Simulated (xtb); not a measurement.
**Ge2NHCl6: geometry relaxation (part 2 of 3)**

Continued. System: Ge2NHCl6 ((Cl3Ge)2NH). Method: GFN-FF (xtb 6.7.1).  The settings are looser than a standard set-up, so the numbers are not reference values.

Geometry of the input (Å):
```
Ge -0.3228  1.3846  0.8051
Cl 0.7103  2.1420  2.4201
Cl -0.8158  2.8936  -0.6191
Cl -2.1202  0.5795  1.5332
N  0.6608  0.0120  0.1154
Ge 0.1622  -1.3992  -0.9020
Cl 1.8082  -2.0270  -1.9029
Cl -1.4178  -0.7956  -2.1658
Cl -0.5535  -2.9314  0.4743
H  1.7008  0.1547  0.2000
```

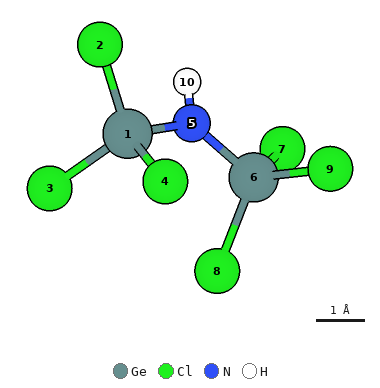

The structure as given in the input (ball-and-stick view, seen at a tilt; atoms are numbered from 1 in the order of the input). Sticks mark near contacts.

## What the program printed, continued
```
........................................................................
.............................. CYCLE    7 ..............................
........................................................................
     iter. time                 ...        0 min,  0.000 sec
 * total energy  :    -0.5547469 Eh     change       -0.6564746E-03 Eh
   gradient norm :     0.0109331 Eh/α   predicted    -0.4303451E-03 ( -34.45%)
   displ. norm   :     0.5059328 α      lambda       -0.1606676E-02
   maximum displ.:     0.3793834 α      in ANC's #3, #2, #1, ...

........................................................................
.............................. CYCLE    8 ..............................
........................................................................
     iter. time                 ...        0 min,  0.017 sec
 * total energy  :    -0.5554217 Eh     change       -0.6747713E-03 Eh
   gradient norm :     0.0291970 Eh/α   predicted    -0.1008964E-02 (  49.53%)
   displ. norm   :     0.1320464 α      lambda       -0.1384799E-02
   maximum displ.:     0.0808991 α      in ANC's #2, #9, #4, ...

........................................................................
.............................. CYCLE    9 ..............................
........................................................................
     iter. time                 ...        0 min,  0.000 sec
 * total energy  :    -0.5561972 Eh     change       -0.7755240E-03 Eh
   gradient norm :     0.0124452 Eh/α   predicted    -0.7044730E-03 (  -9.16%)
   displ. norm   :     0.3080864 α      lambda       -0.1156691E-02
   maximum displ.:     0.1794861 α      in ANC's #3, #2, #9, ...

........................................................................
.............................. CYCLE   10 ..............................
........................................................................
     iter. time                 ...        0 min,  0.000 sec
 * total energy  :    -0.5569885 Eh     change       -0.7913304E-03 Eh
   gradient norm :     0.0088767 Eh/α   predicted    -0.6332390E-03 ( -19.98%)
   displ. norm   :     0.4357107 α      lambda       -0.1342059E-02
   maximum displ.:     0.3005689 α      in ANC's #3, #2, #1, ...

........................................................................
.............................. CYCLE   11 ..............................
........................................................................
     iter. time                 ...        0 min,  0.000 sec
 * total energy  :    -0.5575253 Eh     change       -0.5367933E-03 Eh
   gradient norm :     0.0135866 Eh/α   predicted    -0.7984212E-03 (  48.74%)
   displ. norm   :     0.1434464 α      lambda       -0.4551121E-03
   maximum displ.:     0.1008743 α      in ANC's #2, #3, #4, ...

........................................................................
.............................. CYCLE   12 ..............................
........................................................................
     iter. time                 ...        0 min,  0.000 sec
 * total energy  :    -0.5576519 Eh     change       -0.1265674E-03 Eh
   gradient norm :     0.0061304 Eh/α   predicted    -0.2322390E-03 (  83.49%)
   displ. norm   :     0.0784555 α      lambda       -0.1789739E-03
   maximum displ.:     0.0483626 α      in ANC's #3, #1, #7, ...

........................................................................
.............................. CYCLE   13 ..............................
........................................................................
     iter. time                 ...        0 min,  0.000 sec
 * total energy  :    -0.5577535 Eh     change       -0.1016047E-03 Eh
   gradient norm :     0.0023504 Eh/α   predicted    -0.9003730E-04 ( -11.38%)
   displ. norm   :     0.1086785 α      lambda       -0.1102268E-03
   maximum displ.:     0.0591594 α      in ANC's #1, #3, #2, ...

........................................................................
.............................. CYCLE   14 ..............................
........................................................................
     iter. time                 ...        0 min,  0.000 sec
 * total energy  :    -0.5578255 Eh     change       -0.7203216E-04 Eh
   gradient norm :     0.0049035 Eh/α   predicted    -0.5576376E-04 ( -22.58%)
   displ. norm   :     0.1976735 α      lambda       -0.1400229E-03
   maximum displ.:     0.1331564 α      in ANC's #2, #1, #3, ...

........................................................................
.............................. CYCLE   15 ..............................
........................................................................
     iter. time                 ...        0 min,  0.000 sec
 * total energy  :    -0.5579369 Eh     change       -0.1113424E-03 Eh
   gradient norm :     0.0070782 Eh/α   predicted    -0.7274571E-04 ( -34.66%)
   displ. norm   :     0.4972372 α      lambda       -0.3346257E-03
   maximum displ.:     0.3775198 α      in ANC's #2, #1, #4, ...

........................................................................
.............................. CYCLE   16 ..............................
........................................................................
     iter. time                 ...        0 min,  0.000 sec
 * total energy  :    -0.5581569 Eh     change       -0.2199967E-03 Eh
   gradient norm :     0.0084468 Eh/α   predicted    -0.2086799E-03 (  -5.14%)
   displ. norm   :     0.3732653 α      lambda       -0.2964450E-03
   maximum displ.:     0.2832134 α      in ANC's #2, #1, #4, ...

........................................................................
.............................. CYCLE   17 ..............................
........................................................................
     iter. time                 ...        0 min,  0.000 sec
 * total energy  :    -0.5583388 Eh     change       -0.1819601E-03 Eh
   gradient norm :     0.0068328 Eh/α   predicted    -0.1688749E-03 (  -7.19%)
   displ. norm   :     0.1928264 α      lambda       -0.2610084E-03
   maximum displ.:     0.1299792 α      in ANC's #2, #1, #3, ...

........................................................................
.............................. CYCLE   18 ..............................
........................................................................
     iter. time                 ...        0 min,  0.000 sec
 * total energy  :    -0.5585025 Eh     change       -0.1636930E-03 Eh
   gradient norm :     0.0046674 Eh/α   predicted    -0.1353574E-03 ( -17.31%)
   displ. norm   :     0.3085634 α      lambda       -0.1673736E-03
   maximum displ.:     0.2174122 α      in ANC's #1, #2, #15, ...

........................................................................
.............................. CYCLE   19 ..............................
........................................................................
     iter. time                 ...        0 min,  0.000 sec
 * total energy  :    -0.5586048 Eh     change       -0.1022356E-03 Eh
   gradient norm :     0.0057550 Eh/α   predicted    -0.9165365E-04 ( -10.35%)
   displ. norm   :     0.1437258 α      lambda       -0.1603922E-03
   maximum displ.:     0.1090913 α      in ANC's #1, #4, #3, ...

........................................................................
.............................. CYCLE   20 ..............................
........................................................................
     iter. time                 ...        0 min,  0.000 sec
 * total energy  :    -0.5586989 Eh     change       -0.9411732E-04 Eh
   gradient norm :     0.0034118 Eh/α   predicted    -0.8185251E-04 ( -13.03%)
   displ. norm   :     0.2260189 α      lambda       -0.1108319E-03
   maximum displ.:     0.1771401 α      in ANC's #1, #2, #14, ...
 * RMSD in coord.:     0.8535080 α      energy gain  -0.2043839E-01 Eh

generating ANC from exact Hessian ...
Using GFN-FF Lindh-Hessian
 Shifting diagonal of input Hessian by    9.9034982117891038E-003
 Lowest  eigenvalues of input Hessian
    0.000000    0.000000    0.000000    0.000000    0.000000    0.000000
    0.010000    0.010209    0.011768    0.013182    0.013237    0.013468
    0.013573    0.015544    0.016700    0.017758    0.019034    0.020140
 Highest eigenvalues
    0.276227    0.293188    0.301826    0.589493    0.954016    1.314835

........................................................................
.............................. CYCLE   21 ..............................
........................................................................
     iter. time                 ...        0 min,  0.000 sec
 * total energy  :    -0.5587808 Eh     change       -0.8195672E-04 Eh
   gradient norm :     0.0027102 Eh/α   predicted     0.0000000E+00 (-100.00%)
   displ. norm   :     0.0626432 α      lambda       -0.9371960E-04
   maximum displ.:     0.0276722 α      in ANC's #11, #6, #12, ...

........................................................................
.............................. CYCLE   22 ..............................
........................................................................
     iter. time                 ...        0 min,  0.000 sec
 * total energy  :    -0.5588111 Eh     change       -0.3024408E-04 Eh
   gradient norm :     0.0025976 Eh/α   predicted    -0.4704294E-04 (  55.54%)
   displ. norm   :     0.0573417 α      lambda       -0.6642201E-04
   maximum displ.:     0.0281988 α      in ANC's #4, #6, #1, ...

   *** GEOMETRY OPTIMIZATION CONVERGED AFTER 22 ITERATIONS ***

------------------------------------------------------------------------
 total energy gain   :        -0.0205506 Eh      -12.8957 kcal/mol
 total RMSD          :         0.8579406 a0        0.4540 Å
 total power (kW/mol):        -2.4525261 (step)-1190.6315 (real)
------------------------------------------------------------------------

 ANCopt (total)                0 d,  0 h,  0 min,  0.045 sec
 optimizer setup                ...        0 min,  0.000 sec (  0.282%)
 model hessian                  ...        0 min,  0.000 sec (  0.633%)
 ANC generation                 ...        0 min,  0.001 sec (  1.380%)
 coordinate transformation      ...        0 min,  0.000 sec (  0.442%)
 single point calculation       ...        0 min,  0.022 sec ( 48.498%)
 optimization log               ...        0 min,  0.002 sec (  4.059%)
 hessian update                 ...        0 min,  0.000 sec (  0.575%)
 rational function              ...        0 min,  0.009 sec ( 20.389%)

================
 final structure:
================
$coord
       -0.49888524633942        2.27889623864545        1.75598169934536      ge
        1.07433360164700        4.74867008429037        4.60448181426470      cl
       -1.92900330659959        4.65666558450974       -1.24583281579455      cl
       -3.72133865368220        0.38476176688844        3.41547329787288      cl
        1.91279808635891       -0.02233740581847        0.54342584242931      n
        0.39411671627788       -2.48395176082660       -1.50556619102969      ge
        3.20135845536952       -4.72568943838274       -3.44777408926768      cl
       -1.97764443999745       -0.80288781016584       -4.37831682503117      cl
       -1.92867338753910       -5.03651937375971        0.68004883442727      cl
        3.11783973842635        1.02741208850951       -0.50087432470410      h
$end

 Bond Distances (Angstroems)
```

The xtb run behind this (10 atoms in its input) took 0.22 s of wall time on one thread of Intel Xeon at 2.5 GHz (Skylake/Cascade Lake). The command was `xtb mol.coord --gfnff -o loose > out.txt`. The host was shared with other jobs.
